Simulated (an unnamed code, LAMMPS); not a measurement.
# Charge trapping in glassy 29TiO2-71Al2O3 (mol %) (137 atoms), part 2 of 4

Aim: add and remove one electron in glassy 29TiO2-71Al2O3 (mol %) (137 atoms), with atoms held and relaxed, and read trapping energy and localisation.

unnamed code; Kohn-Sham DFT, RPBE, PAW (set soft_1), plane waves.

The cell: 9 Ti, 44 Al and 84 O. The quench rate of 300 K/ps is many orders above laboratory rates. The network of bonds at the start is that of the classical potential that made the cell. Sampling is at Γ alone, for a cell whose shortest periodic width is 11 Å.

So far. Step 2 (Single point at the start): The r.m.s. force at the start is 1.1 eV/Å. Step 3 (Relaxation): The relaxation converged after 15 steps, 11.9 eV below its start, with a largest force component of 0.028 eV/Å.

**4. Single point at the relaxed geometry**

The electronic structure is read at the final geometry, in a run of its own.

input.yaml

```yaml
crystal:
  lattice:
    - [11.46801, 0.0, 0.0]
    - [0.0, 11.46801, 0.0]
    - [0.0, 0.0, 11.46801]
  atoms:
    - { symbol: Ti, position: [0.44145, 0.80108, 0.38572] }
    - { symbol: Ti, position: [0.34257, 0.52404, 0.82546] }
    - { symbol: Ti, position: [0.14732, 0.77003, 0.43285] }
    - { symbol: Ti, position: [0.79493, 0.4263, 0.55683] }
    - { symbol: Ti, position: [0.25889, 0.34915, 0.06142] }
    - { symbol: Ti, position: [0.83329, 0.72506, 0.52469] }
    [... 125 atom lines left out ...]
    - { symbol: O, position: [0.42768, 0.64171, 0.90314] }
    - { symbol: O, position: [0.00902, 0.61477, 0.689] }
    - { symbol: O, position: [0.14602, 0.3661, 0.51113] }
    - { symbol: O, position: [0.58807, 0.76981, 0.73805] }
    - { symbol: O, position: [0.31576, 0.06475, 0.86578] }
    - { symbol: O, position: [0.37029, 0.29138, 0.15828] }
kpoints:
  mp_grid: { grid: [1, 1, 1] }
hamiltonian:
  xc: rpbe
  pseudopotentials: { kind: paw, paw: { folder: soft_1 } }
scf:
  occupations: { method: fixed }
output:
  forces: true
  stress: true
  populations: true
  dos:
    method: { smearing: { sigma: 0.1 } }
    de: 0.1
    projected: { site_lists: { Al: [Al], O: [O], Ti: [Ti] } }
  eigenvalues: true
  write_density: true
  write_potential: true
  volumetric_format: npy
  elf: true
```

On the command line:

```
$ dft run input.yaml --threads 4 --pin off --max-ram 8192MiB --backend cpu --events-out ev --progress --plain --runs-dir out
```

Numbers of over 12 decimals in the logs are rounded to 6 here.

What it wrote:

```text
[...]
Crystal: 137 atoms, lattice volume = 1508.218 Å³
Basis set: ecut = 420 eV, 29423 PW (Γ), exchange–correlation on 160×160×160 points (8 copies of the dense FFT grid, shifted against one another)
Bands: 509, of which v1, the nominal top of the filled ones, is band 372 counted from 1 (371 counted from 0)
Symmetry: 1 space group operations
[...]
k-points: 1
[...]
SCF iter   1: F=—  HF=-94364.651948 eV  |F-HF|=—  |Δ(HF+E_count)|=         —  Δρ=1.23e-1  dr2=3.98e2  ethr=3.10e-3  ⟨swp⟩=4.0  Hψ=1668  notcnv=0  defer=131
[...]
SCF iter  17: F=-94301.555888 eV  HF=-94301.555888 eV  |F-HF|=7.83e-9  |Δ(HF+E_count)|=   8.35e-8  Δρ=1.67e-6  dr2=4.20e-8  ethr=1.34e-11  ⟨swp⟩=20.0  Hψ=4416  notcnv=0
SCF 1 converged in 17 iterations: F = -94301.555888 eV  dr2 = 4.20e-8
[...]
SCF converged after 17 iterations
Free energy (F): -94301.555888 eV
[...]
Internal energy: -94301.555888 eV  (E = F + TS)
E sigma→0 (E₀):  -94301.555888 eV
Fermi energy:    5.684109 eV
[...]
--- Forces (eV/Å), atoms counted from 1 ---
  atom   1  Ti     0.00654081    -0.01260459     0.01199294
  atom   2  Ti    -0.00158700     0.00009776    -0.00226105
  atom   3  Ti    -0.00551665    -0.00201284     0.01007231
  atom   4  Ti    -0.00077481     0.00346518     0.01408888
  atom   5  Ti     0.00655038    -0.00772170     0.00353787
  atom   6  Ti    -0.00005469     0.01096700    -0.00438498
  atom   7  Ti    -0.00208193     0.00128191    -0.00725712
  atom   8  Ti     0.00849054    -0.00167637    -0.00076737
  atom   9  Ti    -0.01549780    -0.01663997     0.00487061
  atom  10  Al    -0.00592876    -0.00200849     0.00779465
  atom  11  Al    -0.00219950     0.00862454     0.00059000
  atom  12  Al    -0.00594085    -0.00337323     0.00027978
  atom  13  Al     0.00863551     0.00819716    -0.01311017
  atom  14  Al    -0.00345459     0.00216088    -0.00124272
[...]
atom 136  O     -0.00072463    -0.00668295    -0.00340920
  atom 137  O     -0.01386556    -0.00085155    -0.00668982
  max |Σ_I F_I| component: 8.79e-5 eV/Å
--- Stress (GPa, compression-positive) ---
        8.870323       0.648542       0.890325
        0.648542       7.245157      -0.183059
        0.890332      -0.183052       9.334863
  P = ⅓ Tr σ = 8.4834 GPa (84.834 kbar)
--- Band table (eV) ---
[...]
--- Löwdin populations: 137 sites ---
  site symbol       q [e]
     0     Ti     10.6072
     1     Ti     10.4716
     2     Ti     10.4832
[...]
136      O      6.6457
  spilling = 0.006980 (of n_electrons = 744.000000)
```

Run time: 58 s. Hardware: 4 threads of Arm Neoverse V1, shared host; peak memory 2.3 GiB.

Numbers from this run:

```yaml
free_energy: -94301.5559 eV
free_energy_per_atom: -688.3325 eV/atom
scf_cycles: 17
pressure: 8.483 GPa
r_m_s_force_component: 0.00666 eV/Å
longest_force: 0.04497 eV/Å
fermi_energy: 5.684 eV
spacing_of_highest_filled_and_lowest_empty_level: 2.699 eV
spilling_of_the_projection: 0.00698
```

Löwdin charges by element and coordination (they lack the spilled electrons, 0.038 e an atom on average):

| element | coordination | atoms | mean charge (e) | spread | least | most |
| --- | --- | --- | --- | --- | --- | --- |
| Al | all | 44 | 1.33 | 0.0329 | 1.24 | 1.40 |
| Al | 4 | 22 | 1.35 | 0.0213 | 1.31 | 1.40 |
| Al | 5 | 18 | 1.32 | 0.0231 | 1.28 | 1.37 |
| Al | 6 | 4 | 1.27 | 0.0232 | 1.24 | 1.30 |
| O | all | 84 | -0.795 | 0.0671 | -0.879 | -0.550 |
| O | 2 | 9 | -0.721 | 0.114 | -0.879 | -0.550 |
| O | 3 | 69 | -0.803 | 0.0545 | -0.859 | -0.646 |
| O | 4 | 6 | -0.816 | 0.0129 | -0.831 | -0.799 |
| Ti | all | 9 | 1.49 | 0.0423 | 1.39 | 1.55 |
| Ti | 4 | 1 | 1.39 | 0 | 1.39 | 1.39 |
| Ti | 5 | 5 | 1.49 | 0.0182 | 1.47 | 1.52 |
| Ti | 6 | 3 | 1.51 | 0.0339 | 1.47 | 1.55 |

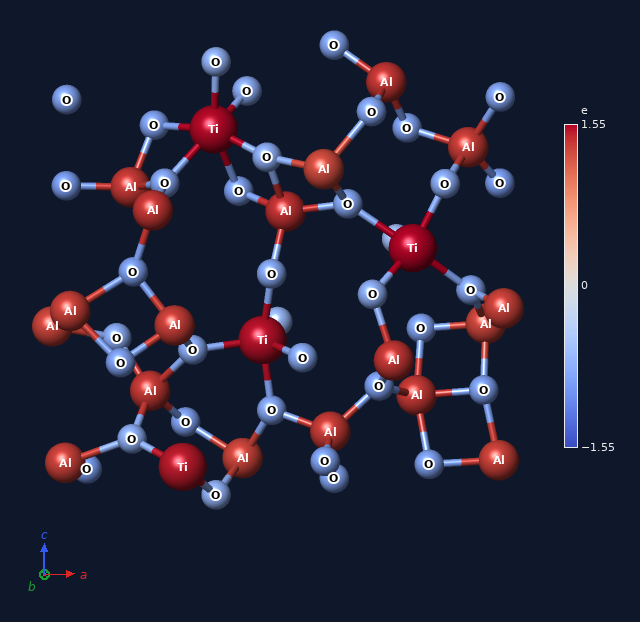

Atoms coloured by Löwdin charge. Drawn is a slice 4 Å thick, seen along the normal of the ac plane. Bonds to atoms that aren't drawn are left out.

States in the cell by windows of 1 eV, zero at the Fermi level; the larger projections on atomic orbitals stand beside the total:

| from (eV) | to (eV) | total | O p | Ti d | Al p | O s |
| --- | --- | --- | --- | --- | --- | --- |
| -18 | -17 | 73.5 | 0.4 | 0.8 | 11.4 | 57.0 |
| -17 | -16 | 60.1 | 0.3 | 1.2 | 6.0 | 50.6 |
| -16 | -15 | 4.6 | 0.0 | 0.1 | 0.5 | 3.8 |
| -15 | -7 | 0.0 | 0.0 | 0.0 | 0.0 | 0.0 |
| -7 | -6 | 22.5 | 16.6 | 0.4 | 1.4 | 0.5 |
| -6 | -5 | 48.8 | 36.5 | 1.4 | 4.1 | 1.2 |
| -5 | -4 | 71.9 | 55.7 | 3.4 | 8.0 | 1.4 |
| -4 | -3 | 87.2 | 71.2 | 5.1 | 6.9 | 1.3 |
| -3 | -2 | 97.2 | 85.0 | 3.9 | 4.8 | 1.1 |
| -2 | -1 | 100.1 | 92.3 | 2.7 | 2.5 | 0.8 |
| -1 | 0 | 74.6 | 70.6 | 1.3 | 1.2 | 0.4 |
| 0 | 1 | 1.8 | 1.7 | 0.0 | 0.0 | 0.0 |
| 1 | 2 | 0.0 | 0.0 | 0.0 | 0.0 | 0.0 |
| 2 | 3 | 7.3 | 0.8 | 6.1 | 0.1 | 0.1 |
| 3 | 4 | 32.7 | 4.8 | 25.7 | 0.6 | 0.5 |
| 4 | 5 | 22.2 | 3.7 | 14.9 | 0.6 | 1.2 |

With fixed occupations the program's Fermi level is the highest filled level; weight inside the gap is the broadening of levels at its edges.

Between -26 and -18 eV lie 30 more states.

The stored curve holds about 672 of the 744 electrons; the rest, give or take the few that broadening carries across the Fermi level, lie in deeper levels below its range.

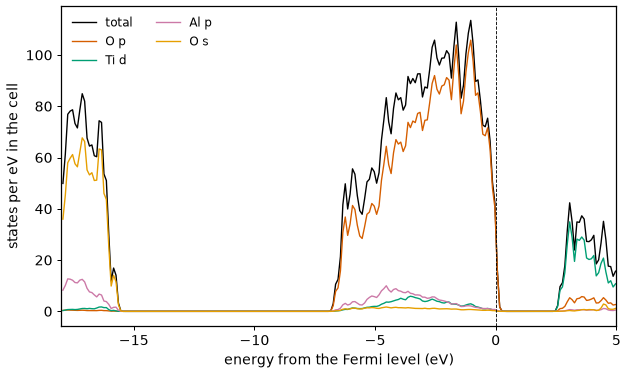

Total and projected density of states, with the broadening of the input.

The levels nearest the highest filled one (over half full), pooled over k-points and spins:

| level less the highest filled one (eV) | occupation |
| --- | --- |
| -0.221 | 2 |
| -0.124 | 2 |
| -0.0923 | 2 |
| -0.0822 | 2 |
| -0.0169 | 2 |
| 0 | 2 |
| 2.70 | 0 |
| 2.88 | 0 |
| 2.96 | 0 |
| 3.04 | 0 |
| 3.04 | 0 |
| 3.11 | 0 |

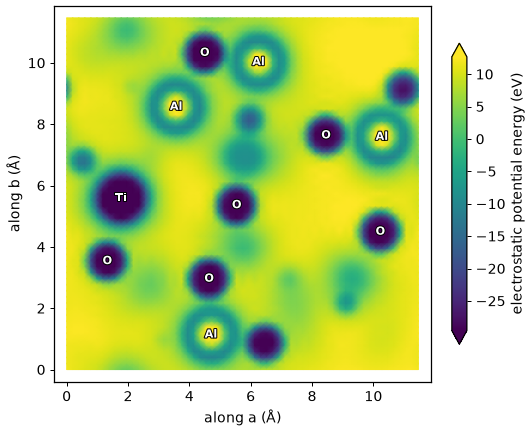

Electrostatic potential energy in the ab plane at fractional z = 0.064, with atoms of Ti and Al and O within 0.2 Å of it. With pseudopotentials it is smooth inside the atoms' cores, unlike the true potential. The map starts off the cell's origin, so that atoms lie inside it.

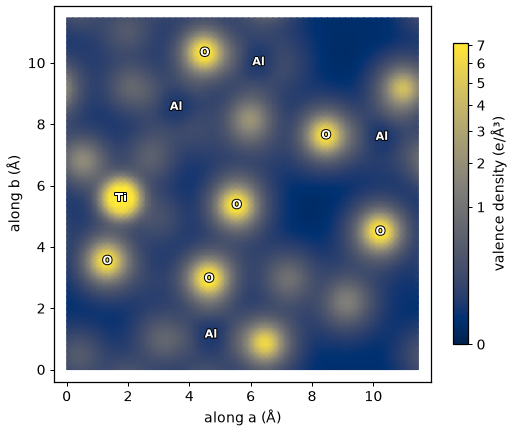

Valence density in the ab plane at fractional z = 0.064, with atoms of Ti and Al and O within 0.2 Å of it. It is the smooth field of the valence electrons, not physical close to the nuclei. The map starts off the cell's origin, so that atoms lie inside it. The colour scale is stretched toward low values.

Between filled and empty levels lie 2.70 eV (at Γ alone); a semilocal functional tends to put such gaps too low. In a disordered cell it changes from sample to sample, and tail or defect levels can set it. Mean Löwdin charges: Al +1.33, O -0.79, Ti +1.49 e (they miss 0.70 % of the electrons, so they add up to more than the cell's charge). The largest share in the top eV of filled states is O p (96 % of the projected weight), and in the lowest eV of empty states Ti d (82 % of the projected weight).

**5. An extra electron, atoms held**

The electron count changes by one with the atoms held: a vertical process, on a uniform background, with spin and a narrow Fermi–Dirac smearing. Its energy against the neutral cell hangs on the program's zero of potential.

input.yaml

```yaml
crystal:
  lattice:
    - [11.46801, 0.0, 0.0]
    - [0.0, 11.46801, 0.0]
    - [0.0, 0.0, 11.46801]
  atoms:
    [... the 137 atom lines of step 4 ...]
total_charge: -1
kpoints:
  mp_grid: { grid: [1, 1, 1] }
hamiltonian:
  xc: rpbe
  pseudopotentials: { kind: paw, paw: { folder: soft_1 } }
scf:
  occupations: { method: fermi_dirac, width: 0.01 }
  lower_state_search: "off"
output:
  forces: true
  stress: true
  populations: true
  dos:
    method: { smearing: { sigma: 0.15 } }
    de: 0.1
    projected: { site_lists: { Al: [Al], O: [O], Ti: [Ti] } }
  eigenvalues: true
  write_density: true
  write_potential: true
  volumetric_format: npy
magnetization:
  spin_polarized: true
  initial_magnetization: 1
```

What it wrote:

```text
[...]
Crystal: 137 atoms, lattice volume = 1508.218 Å³
Basis set: ecut = 420 eV, 29423 PW (Γ), exchange–correlation on 160×160×160 points (8 copies of the dense FFT grid, shifted against one another)
Bands: 510, of which v1, the nominal top of the filled ones, is band 373 counted from 1 (372 counted from 0)
Symmetry: 1 space group operations
[...]
k-points: 1
[...]
Starting moments: Σ|m| = 1 μB on 137 of 137 sites
[...]
SCF iter   1: F=—  HF=-94354.962663 eV  |F-HF|=—  |Δ(HF+E_count)|=         —  Δρ=5.98e-2 (↑5.98e-2 ↓5.75e-2)  dr2=3.30e2  dr2_m=3.39e-1  M=1.000 μB ∫|m|=1.035 μB  β_m=1.00  ethr=3.10e-3  ⟨swp⟩=6.0  Hψ=3772  notcnv=0  defer=221
[...]
spin=Collinear: Resta preconditioning applied to the charge; magnetization (m = ρ↑ − ρ↓) channel mixes plain (no charge-response kernel on spin).
SCF iter   2: F=—  HF=-94312.903722 eV  |F-HF|=—  |Δ(HF+E_count)|=         —  Δρ=3.42e-2 (↑3.42e-2 ↓3.30e-2)  dr2=9.07e1  dr2_m=2.27e-1  M=0.125 μB ∫|m|=0.253 μB  β_m=0.30  ethr=3.10e-3  ⟨swp⟩=3.0  Hψ=1924  notcnv=0  defer=258
[...]
SCF iter  15: F=—  HF=-94292.908517 eV  |F-HF|=—  |Δ(HF+E_count)|=   4.82e-3  Δρ=2.88e-3 (↑2.88e-3 ↓4.18e-4)  dr2=2.42e-1  dr2_m=3.15e-2  M=1.000 μB ∫|m|=1.211 μB  β_m=0.30  ethr=7.34e-5  ⟨swp⟩=7.0  Hψ=1024  notcnv=0  defer=247
[...]
spin-set hold released at iteration 15 (site moments contracting): the magnetisation degrees of freedom join the quasi-Newton model from the next iteration; the mixer history was flushed
SCF iter  16: F=—  HF=-94292.955954 eV  |F-HF|=—  |Δ(HF+E_count)|=   4.74e-2  Δρ=4.55e-3 (↑4.55e-3 ↓7.66e-4)  dr2=8.15e-1  dr2_m=5.82e-2  M=1.000 μB ∫|m|=1.221 μB  β_m=0.17  ethr=3.24e-5  ⟨swp⟩=3.5  Hψ=2317  notcnv=0  defer=251  recentre
SCF iter  17: F=—  HF=-94292.907190 eV  |F-HF|=—  |Δ(HF+E_count)|=   4.88e-2  Δρ=1.65e-3 (↑1.65e-3 ↓3.96e-4)  dr2=1.20e-1  dr2_m=6.62e-3  M=1.000 μB ∫|m|=1.207 μB  β_m=0.14  ethr=3.24e-5  ⟨swp⟩=7.0  Hψ=1133  notcnv=0  defer=251
[...]
SCF iter  36: F=-94292.909044 eV  HF=-94292.909044 eV  |F-HF|=7.60e-9  |Δ(HF+E_count)|=   1.31e-9  Δρ=5.48e-7 (↑5.48e-7 ↓1.16e-7)  dr2=1.11e-8  dr2_m=9.81e-10  M=1.000 μB ∫|m|=1.240 μB  β_m=0.30  ethr=2.00e-12  ⟨swp⟩=5.0  Hψ=3799  notcnv=0
SCF iter  37: F=-94292.909044 eV  HF=-94292.909044 eV  |F-HF|=1.47e-9  |Δ(HF+E_count)|=   1.41e-9  Δρ=2.53e-7 (↑2.53e-7 ↓4.51e-8)  dr2=2.06e-9  dr2_m=2.25e-10  M=1.000 μB ∫|m|=1.240 μB  ethr=1.49e-12  ⟨swp⟩=5.0  Hψ=3931  notcnv=0
SCF 1 converged in 37 iterations: F = -94292.909044 eV  dr2 = 2.06e-9
[...]
SCF converged after 37 iterations
Magnetization: 1.0000 μB (373.0000 up, 372.0000 down)
Absolute magnetization: 1.2383 μB (∫|ρ↑−ρ↓|, with the PAW one-centre terms)
[...]
Per-site moments (μB) at R_I (Å): [(0.012464, 0.725250), (0.094907, 0.758310), (0.197173, 0.742855), (0.132089, 0.781217), (0.103818, 0.749896), [...]
Free energy (F): -94292.909044 eV
[...]
Internal energy: -94292.897258 eV  (E = F + TS)
E sigma→0 (E₀):  -94292.903151 eV
Entropy (-TS):   -0.011786 eV (-0.086 meV/atom)
Fermi energy:    8.814654 eV
[...]
Σ components = -94292.909044   (vs F -94292.909044, Δ=0.00e0)
--- Forces (eV/Å), atoms counted from 1 ---
  atom   1  Ti    -0.34746084    -0.20244459    -0.09250889
  atom   2  Ti    -0.18792872     0.03854403     0.10173761
  atom   3  Ti     0.08299420    -0.07059763    -0.07054972
  atom   4  Ti     0.00976679     0.41191458    -0.18387479
[...]
atom 137  O      0.24852277    -0.23260202     0.16008651
  max |Σ_I F_I| component: 8.42e-5 eV/Å
--- Stress (GPa, compression-positive) ---
        8.870157       0.606026       0.947453
        0.606025       7.205348      -0.203704
        0.947459      -0.203697       9.327218
  P = ⅓ Tr σ = 8.4676 GPa (84.676 kbar)
--- Band table (eV) ---
[...]
--- Löwdin populations: 137 sites ---
  site symbol       q [e]    m [muB]
     0     Ti     10.6181     0.0215
     1     Ti     10.5038     0.1432
     2     Ti     10.5464     0.3063
[...]
136      O      6.6603    -0.0079
  spilling = 0.007019 (of n_electrons = 745.000000)
```

Elapsed: 3.5 min, on 4 threads; peak memory 3.9 GiB; 14 min of CPU time.

An extra electron, atoms held: the energy stands 8.65 eV above that of the reference, with a moment of 1.00 μB.

The levels nearest the highest filled one (over half full), pooled over k-points and spins:

| level less the highest filled one (eV) | occupation |
| --- | --- |
| -3.13 | 1 |
| -3.07 | 1 |
| -3.07 | 1 |
| 0 | 0.724 |
| 0.0193 | 0.276 |
| 0.108 | 0 |
| 0.126 | 0 |
| 0.199 | 0 |

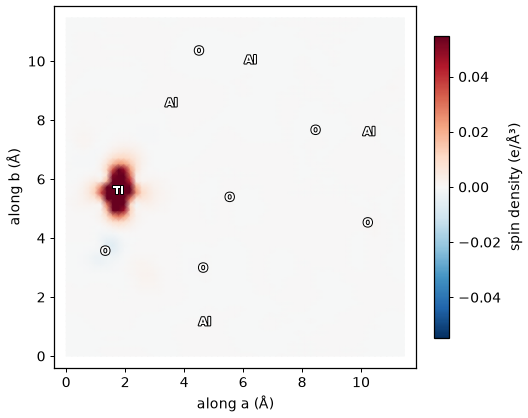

Spin density in the ab plane at fractional z = 0.064, with atoms of Ti and Al and O within 0.2 Å of it. The map starts off the cell's origin, so that atoms lie inside it.

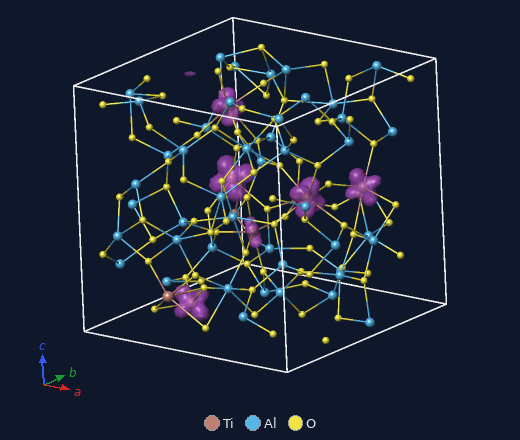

Surface of spin density = 0.036 e/Å³, which holds about 50 % of the integral of its size. Bonds to atoms that aren't drawn are left out.

(Continued in part 3 of 4.)

[Logs are printed without paths, hosts, clocks, repeated set-up lines and the standing remarks that a program may print on its own settings, such as how far it seeks lower states.]

[Hosts, paths, dates, database ids (printed as entryN), source tags and the programs' standing remarks are cut or masked in the printed files.]
